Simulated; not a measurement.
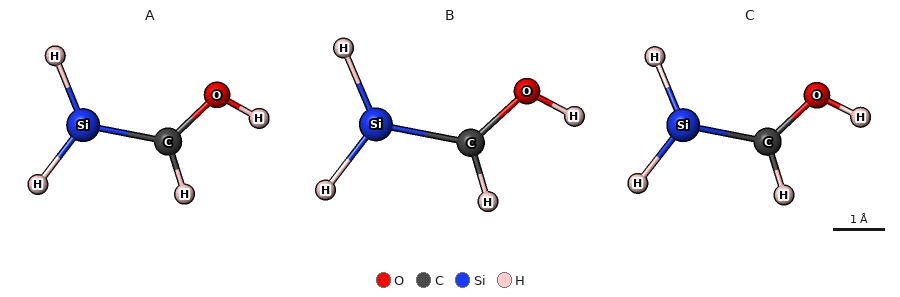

3 geometries from one relaxation of CH4OSi, in shuffled order. A ball-and-stick model, seen face on.

Theory: RKS PBE-D4/def2-SVP. Settings: force threshold 0.03 eV/Å; at most 250 steps.

Put them in the order of the run, from the start to the converged end.

B, A, C. They are steps 0, 2, 9, at +149.3 kJ/mol, +4.36 kJ/mol relative to the last. The largest move after the best rigid fit is that of an H atom, 0.31 Å. Largest moves by element: H 0.31 Å, Si 0.28 Å, O 0.23 Å, C 0.07 Å. Near-neighbour distances that change, for instance: C–O 1.522 → 1.357 Å, C–Si 1.932 → 1.770 Å, H–Si 1.649 → 1.498 Å, C–H 1.221 → 1.110 Å. Bond angles that change, for instance: C–Si–H 124.0° → 118.6°, C–Si–H 116.7° → 112.2°, H–Si–H 119.3° → 116.3°. After 8 accepted moves (9 points after the start) the energy has fallen by 149.3 kJ/mol. Largest force component: 3.6 eV/Å at the start, 0.013 eV/Å at the end. The line search rejected the trial step at point 3 of the run, counted from 0. The run took 10 s on 2 threads of Intel Xeon Platinum 8175M @ 2.50GHz (shared host).
